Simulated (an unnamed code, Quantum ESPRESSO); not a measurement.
# Pd(100), 5 layers against a metal electrode: the electrode's level over the Fermi level at a withheld member of a series

How the rows were computed: Quantum ESPRESSO 7.5, PBE, GBRV ultrasoft. The slab is relaxed neutral, then held. ESM with bc3: vacuum below and a metal electrode about 6 Å above the top atoms. Cold smearing of 0.02 Ry. Charges are set per cell from the starting area. The slabs take the lattice constants of the bulk relaxed by the same program. The series steps the charge of the slab (positive: electrons removed).

```
charge of the slab  electrode's level over the Fermi level (eV)
     1 ×10¹³ e/cm²                                        5.915
     2 ×10¹³ e/cm²                                        6.733
     3 ×10¹³ e/cm²                                        7.558
   4.5 ×10¹³ e/cm²                                        8.804
     6 ×10¹³ e/cm²                                       10.059
     7 ×10¹³ e/cm²                                       10.901
```

To predict: What is the electrode's level over the Fermi level at 8 ×10¹³ e/cm²?

**Fit.** The rows at 6 ×10¹³ e/cm² and 7 ×10¹³ e/cm² give a slope of (10.901 − (10.059))/(7 − (6)) = 0.842, so a straight line gives 11.743 eV. A parabola through these and the row at 4.5 ×10¹³ e/cm² gives 11.747 eV.

**Check.** 11.747 eV. The line misses by −0.004 and the parabola by 0.000 eV. Both misses are under 5 % of the step from the nearer row.

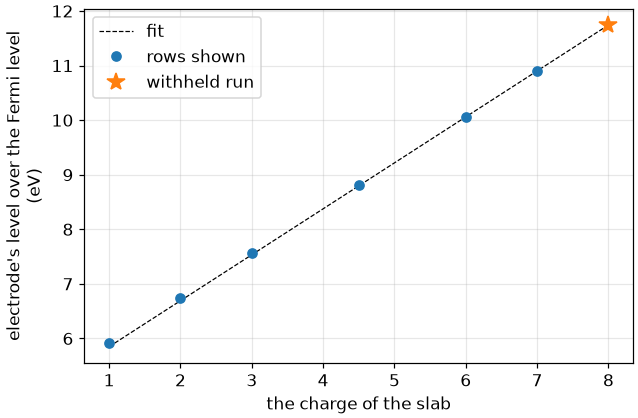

The rows shown, the fit and the withheld run.

**Limits.** Vacuum fills the gap; ions don't answer the charge; added electrons can spill towards the electrode at the most negative charges. Charges count on the starting cell, which the relaxation changed by some per cent. Members without a usable value, or on the other side of zero field or charge, are not listed.

Measured cost of this study's runs, whether or not they are used above (Quantum ESPRESSO's pw.x, SCF, PBE, Pd, 5 atoms, k-mesh 12×12×1, cutoff 40 Ry): 10 runs, 1.9 to 3.1 min each, on 4 MPI ranks of Arm Neoverse V1, shared host.

[Logs are printed without paths, hosts, clocks, repeated set-up lines and the standing remarks that a program may print on its own settings, such as how far it seeks lower states.]
